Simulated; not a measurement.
**Run report: InAs, single-point calculation**

InAs (4 atoms in the cell), computed with DFT, HSE06 with spin-orbit coupling, plane waves, PAW (unnamed code).

The structure was built on a prototype by a generator. The run did not end well. The geometry comes from this level: r2SCAN.

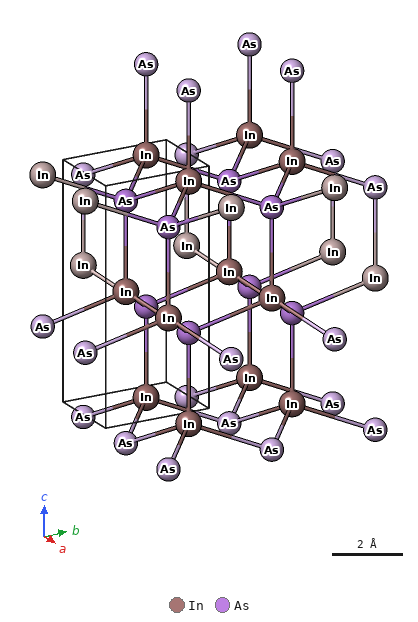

Figure 1. The structure (ball-and-stick view of the cell of the calculation, repeated 2 × 2 × 1, seen slightly off an axis; neighbours outside the cell are drawn fainter). An atom can appear more than once, as a periodic image. Near neighbours in the periodic cell (some may lie outside the picture): In has 4 As at 2.64 to 2.65 Å; As has 4 In at 2.64 to 2.65 Å.

### The input
```yaml
crystal:
  lattice:
    - [4.3120589441, 0.0, 0.0]
    - [-2.156029472, 3.7343525882, 0.0]
    - [0.0, 0.0, 7.0791701846]
  atoms:
    - { symbol: In, position: [0.3333333333, 0.6666666667, 0.0002344089] }
    - { symbol: In, position: [0.6666666667, 0.3333333333, 0.5002344089] }
    - { symbol: As, position: [0.3333333333, 0.6666666667, 0.3747655911] }
    - { symbol: As, position: [0.6666666667, 0.3333333333, 0.8747655911] }
kpoints:
  mp_grid: { grid: [6, 6, 2] }
  band_path:
    path:
      - [0.0, 0.0, 0.0]
      - [0.5, 0.0, 0.0]
      - [0.3333333333, 0.3333333333, 0.0]
      - [0.0, 0.0, 0.5]
      - [0.5, 0.0, 0.5]
      - [0.3333333333, 0.3333333333, 0.5]
    npoints: 1
hamiltonian:
  xc: hse06
scf:
  occupations: { method: fermi_dirac, width: 0.02 }
  n_extra_bands: 10
magnetization:
  noncollinear: true
  spin_orbit: true
output:
  eigenvalues: true
```

Run on 2 threads of Arm Neoverse V1, 24 GiB of memory available, shared host.

Launched with:
```bash
dft run input.yaml --threads 2 --pin off --max-ram 2211MiB --backend cpu --events-out ev --progress --plain --runs-dir out
```

### The program's output
```
scf.n_extra_bands = 10 over 56 filled bands (N_el = 56.0): the run solves 66 bands
Engine: dft, aarch64-unknown-linux-gnu
Pseudopotentials: kind: paw_fr
Pseudopotential: In, paw_fr, valence charge 13, recommended cutoff 420 eV (normal), In.paw#standard-fr
Pseudopotential: As, paw_fr, valence charge 15, recommended cutoff 420 eV (normal), As.paw#standard-fr
Functional definition: HSE06
  parameter a = 0.25
  parameter omega = 0.11/bohr
  exchange = pbe_x - a*pbe_x_sr(omega) + a*exact_x_sr(omega)
  correlation = pbe_c
non-collinear run that drives no moment, with spin-orbit: no starting moment large enough to seed its density (crystal.atoms[].spin), no starting occupations that ask for one, no magnetisation constraint and no magnetic field, so the semilocal B_xc is pinned to zero
Crystal: 4 atoms, lattice volume = 113.994 Å³
Basis set: ecut = 420 eV, 2237 PW (Γ)
Bands: 66, of which v1, the nominal top of the filled ones, is band 56 counted from 1 (55 counted from 0)
Symmetry: 12 space group operations + 12 with time reversal
Magnetic group: BNS 186.204 (UNI 1434), of the structure as read, at distance tolerance 4.8e-5 Å
k-points: 14 of 72
Projection manifold: j_resolved (fully-relativistic pseudo-atomic orbitals)
Non-local potential: In, projectors of the file, l = 0: 2, l = 1: 4, l = 2: 4, l = 3: 4
Non-local potential: As, projectors of the file, l = 0: 2, l = 1: 4, l = 2: 6, l = 3: 2
PAW form: soft (Blöchl's): semilocal exchange-correlation on the pseudo side does not see the compensation charge
PAW frozen core: In, regenerated for the run's functional, and the local potential with it (the file was generated under x = pbe(κ = 0.804, μ = 0.2195149727645171), c = pbe(β = 0.06672455060314922))
PAW frozen core: As, regenerated for the run's functional, and the local potential with it (the file was generated under x = pbe(κ = 0.804, μ = 0.2195149727645171), c = pbe(β = 0.06672455060314922))
PAW one-centre angular grid: In, 590 points (default); XC on 96 Gauss nodes
PAW one-centre angular grid: As, 590 points (default); XC on 187 of its mesh's 2695 points in the sphere
Initial density: superposition of atomic densities (chi_scale 0.1, normalization cell, long waves kept (reshape's long-wave potential 0.00 eV rms))
Initial wavefunctions: pseudopotential atomic-orbital guess
Functional: x = pbe(κ = 0.804, μ = 0.2195149727645171), c = pbe(β = 0.06672455060314922), warm-up for x = pbe(κ = 0.804, μ = 0.2195149727645171) + 0.25 (exact − pbe) at short range (hse, ω = 0.20786987370883472 Å⁻¹), c = pbe(β = 0.06672455060314922); HSE06 as pw.x's `hse` composes it (authors' and Libxc's form: `xc: wpbeh`)
SCF iter   1: F=—  HF=-20912.994237 eV  |F-HF|=—  |Δ(HF+E_count)|=         —  Δρ=2.89e-2  dr2=7.30e-1  dr2_m=0.00e0 (ungated)  ethr=1.00e-1  |M|=0.00e0 ∫|m|=0.00e0 μB  |m|>n=0.0e0 m-floor=0.0e0 τ_xc=0.0e0  β_m=0.30  ⟨swp⟩=4.4  Hψ=3273  notcnv=0
preconditioner: auto → none  [insulator: Δε(μ)=0.050 eV  Ē_g=13.640 eV  σ=0.020 eV  W_gap=0.55  n_scr=22 (ndim 8)  ℏωp=20.9 eV  f_vac=0.029  D(μ)=0.48/eV (n_scr^D=0)]
SCF iter   2: F=—  HF=-20913.013358 eV  |F-HF|=—  |Δ(HF+E_count)|=   1.91e-2  Δρ=1.92e-2  dr2=3.23e-1  dr2_m=0.00e0 (ungated)  ethr=1.30e-3  |M|=0.00e0 ∫|m|=0.00e0 μB  |m|>n=0.0e0 m-floor=0.0e0 τ_xc=0.0e0  β_m=0.60  ⟨swp⟩=5.3  Hψ=2358  notcnv=0  defer=4
iter 3 solved again at ethr=1.16e-5 eV; its pass at ethr=5.77e-4 eV (dr2=6.48e-3 eV) is discarded
SCF iter   3: F=—  HF=-20912.980343 eV  |F-HF|=—  |Δ(HF+E_count)|=   3.30e-2  Δρ=2.93e-3  dr2=6.66e-3  dr2_m=0.00e0 (ungated)  ethr=1.16e-5  |M|=0.00e0 ∫|m|=0.00e0 μB  |m|>n=0.0e0 m-floor=0.0e0 τ_xc=0.0e0  β_m=0.55  ⟨swp⟩=6.0  Hψ=5332  notcnv=0  defer=16
SCF iter   4: F=—  HF=-20912.977580 eV  |F-HF|=—  |Δ(HF+E_count)|=   2.76e-3  Δρ=9.88e-4  dr2=5.50e-4  dr2_m=0.00e0 (ungated)  ethr=1.16e-5  |M|=0.00e0 ∫|m|=0.00e0 μB  |m|>n=0.0e0 m-floor=0.0e0 τ_xc=0.0e0  β_m=0.56  ⟨swp⟩=4.5  Hψ=2883  notcnv=0  defer=5
SCF iter   5: F=—  HF=-20912.977801 eV  |F-HF|=—  |Δ(HF+E_count)|=   2.21e-4  Δρ=5.35e-4  dr2=1.50e-4  dr2_m=0.00e0 (ungated)  ethr=9.82e-7  |M|=0.00e0 ∫|m|=0.00e0 μB  |m|>n=0.0e0 m-floor=0.0e0 τ_xc=0.0e0  β_m=0.72  ⟨swp⟩=3.8  Hψ=1974  notcnv=0  defer=2
SCF iter   6: F=—  HF=-20912.977864 eV  |F-HF|=—  |Δ(HF+E_count)|=   6.28e-5  Δρ=7.44e-5  dr2=4.14e-6  dr2_m=0.00e0 (ungated)  ethr=2.67e-7  |M|=0.00e0 ∫|m|=0.00e0 μB  |m|>n=0.0e0 m-floor=0.0e0 τ_xc=0.0e0  β_m=0.71  ⟨swp⟩=3.4  Hψ=2275  notcnv=0  defer=1
SCF iter   7: F=—  HF=-20912.977864 eV  |F-HF|=—  |Δ(HF+E_count)|=   2.05e-7  Δρ=2.02e-5  dr2=5.78e-7  dr2_m=0.00e0 (ungated)  ethr=7.40e-9  |M|=0.00e0 ∫|m|=0.00e0 μB  |m|>n=0.0e0 m-floor=0.0e0 τ_xc=0.0e0  β_m=0.70  ⟨swp⟩=4.1  Hψ=2913  notcnv=0  defer=1
SCF iter   8: F=—  HF=-20912.977864 eV  |F-HF|=—  |Δ(HF+E_count)|=   3.93e-7  Δρ=5.71e-6  dr2=4.37e-8  dr2_m=0.00e0 (ungated)  ethr=1.03e-9  |M|=0.00e0 ∫|m|=0.00e0 μB  |m|>n=0.0e0 m-floor=0.0e0 τ_xc=0.0e0  β_m=0.71  ⟨swp⟩=3.1  Hψ=2223  notcnv=0  defer=1
SCF iter   9: F=—  HF=-20912.977864 eV  |F-HF|=—  |Δ(HF+E_count)|=   5.90e-9  Δρ=1.34e-6  dr2=1.64e-9  dr2_m=0.00e0 (ungated)  ethr=7.81e-11  |M|=0.00e0 ∫|m|=0.00e0 μB  |m|>n=0.0e0 m-floor=0.0e0 τ_xc=0.0e0  β_m=0.77  ⟨swp⟩=3.6  Hψ=1952  notcnv=0  defer=1
SCF iter  10: F=-20912.977864 eV  HF=-20912.977864 eV  |F-HF|=2.04e-10  |Δ(HF+E_count)|=  3.49e-10  Δρ=3.17e-7  dr2=1.37e-10  dr2_m=0.00e0 (ungated)  ethr=2.94e-12  |M|=0.00e0 ∫|m|=0.00e0 μB  |m|>n=0.0e0 m-floor=0.0e0 τ_xc=0.0e0  ⟨swp⟩=4.2  Hψ=2934  notcnv=0  defer=1
SCF 1 converged in 10 iterations: F = -20912.977864 eV  dr2 = 1.37e-10
  greatest PAW one-centre occupation: 0.999 electrons in one spin orbital (limit 2), on the As atom at site 2 (counted from 0), in its partial waves of l = 2
Projection manifold: j_resolved (fully-relativistic pseudo-atomic orbitals)
Initial density: handed on by an earlier stage of this run
Initial wavefunctions: those handed on with the density
Functional: x = pbe(κ = 0.804, μ = 0.2195149727645171) + 0.25 (exact − pbe) at short range (hse, ω = 0.20786987370883472 Å⁻¹), c = pbe(β = 0.06672455060314922); HSE06 as pw.x's `hse` composes it (authors' and Libxc's form: `xc: wpbeh`)
Exchange kernel: α = 0.2500, screened, ω = 0.2079 Å⁻¹, Wigner–Seitz truncation, v(0) = 1037.3970 eV·Å³, q-mesh 6×6×2, nearest image of the exchange supercell L = 14.16 Å, pair-density grid 20×20×32, without the augmentation charges, whose exchange is taken in its separable form (sized by the pseudopotential files, 25×25×48 at the most), smooth part of the exact exchange by density-matrix convolution
Frozen-core exchange: fock
iter 1 solved again at ethr=3.33e-5 eV; its pass at ethr=1.00e-1 eV (dr2=1.87e-2 eV) is discarded
SCF iter   1: F=—  HF=-20913.954970 eV  |F-HF|=—  |Δ(HF+E_count)|=         —  Δρ=6.15e-3  dr2=2.37e-2  dr2_m=0.00e0 (ungated)  ethr=3.33e-5  |M|=0.00e0 ∫|m|=0.00e0 μB  |m|>n=0.0e0 m-floor=0.0e0 τ_xc=0.0e0  β_m=0.30  ⟨swp⟩=5.1  Hψ=5524  notcnv=0
preconditioner: auto → none  [insulator: Δε(μ)=0.142 eV  Ē_g=15.463 eV  σ=0.020 eV  W_gap=0.94  n_scr=22 (ndim 8)  ℏωp=20.9 eV  f_vac=0.097  D(μ)=0.08/eV (n_scr^D=0)]
SCF iter   2: F=—  HF=-20913.941601 eV  |F-HF|=—  |Δ(HF+E_count)|=   1.34e-2  Δρ=3.80e-3  dr2=9.25e-3  dr2_m=0.00e0 (ungated)  ethr=3.33e-5  |M|=0.00e0 ∫|m|=0.00e0 μB  |m|>n=0.0e0 m-floor=0.0e0 τ_xc=0.0e0  β_m=0.44  ⟨swp⟩=3.0  Hψ=2174  notcnv=0
SCF iter   3: F=—  HF=-20913.938847 eV  |F-HF|=—  |Δ(HF+E_count)|=   2.75e-3  Δρ=1.04e-3  dr2=2.78e-3  dr2_m=0.00e0 (ungated)  ethr=1.27e-5  |M|=0.00e0 ∫|m|=0.00e0 μB  |m|>n=0.0e0 m-floor=0.0e0 τ_xc=0.0e0  β_m=0.59  ⟨swp⟩=3.0  Hψ=2412  notcnv=0
SCF iter   4: F=—  HF=-20913.957374 eV  |F-HF|=—  |Δ(HF+E_count)|=   1.85e-2  Δρ=1.01e-3  dr2=6.46e-4  dr2_m=0.00e0 (ungated)  ethr=9.16e-7  |M|=0.00e0 ∫|m|=0.00e0 μB  |m|>n=0.0e0 m-floor=0.0e0 τ_xc=0.0e0  β_m=0.59  ⟨swp⟩=4.9  Hψ=3696  notcnv=0
SCF iter   5: F=—  HF=-20913.957206 eV  |F-HF|=—  |Δ(HF+E_count)|=   1.69e-4  Δρ=7.15e-5  dr2=5.05e-5  dr2_m=0.00e0 (ungated)  ethr=9.16e-7  |M|=0.00e0 ∫|m|=0.00e0 μB  |m|>n=0.0e0 m-floor=0.0e0 τ_xc=0.0e0  β_m=0.62  ⟨swp⟩=3.0  Hψ=1991  notcnv=0
SCF iter   6: F=-20913.957546 eV  HF=-20913.957551 eV  |F-HF|=4.86e-6  |Δ(HF+E_count)|=   3.45e-4  Δρ=1.08e-4  dr2=1.13e-5  dr2_m=0.00e0 (ungated)  ethr=7.54e-9  |M|=0.00e0 ∫|m|=0.00e0 μB  |m|>n=0.0e0 m-floor=0.0e0 τ_xc=0.0e0  ⟨swp⟩=5.0  Hψ=3516  notcnv=0
SCF 2 stopped early in 6 iterations: F = -20913.957546 eV  dr2 = 1.13e-5
```

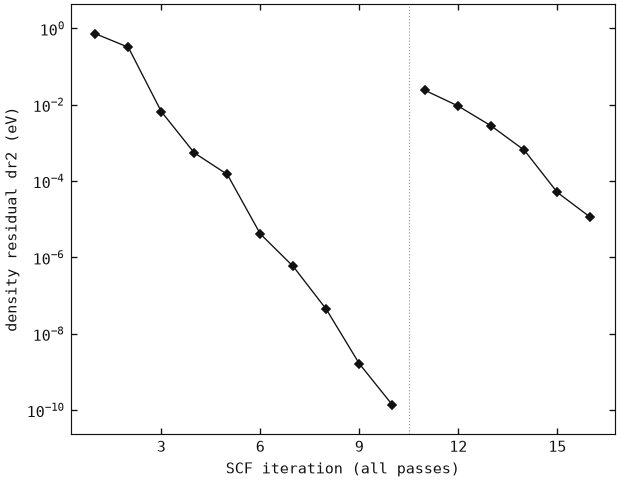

Figure 2. Convergence of the self-consistent field: density residual dr2 against the SCF iteration. The run starts with a semilocal functional; after that each stretch between dotted lines is one SCF of the hybrid functional between two exact rebuilds of the exchange operator by the outer loop. Early passes are stopped at a loose threshold. The passes take 10 and 6 iterations.

```
  greatest PAW one-centre occupation: 0.999 electrons in one spin orbital (limit 2), on the As atom at site 3 (counted from 0), in its partial waves of l = 2
```

### What the run reported

| quantity | value |
| --- | --- |
| outcome | stopped at the time limit |
| space group (tolerance 0.01 Å) | P6₃mc (186) |
| wall time | 21 min (CPU time 41 min) |
| peak memory | 1.6 GiB |

The run was cut off by its time limit, so the output is incomplete.
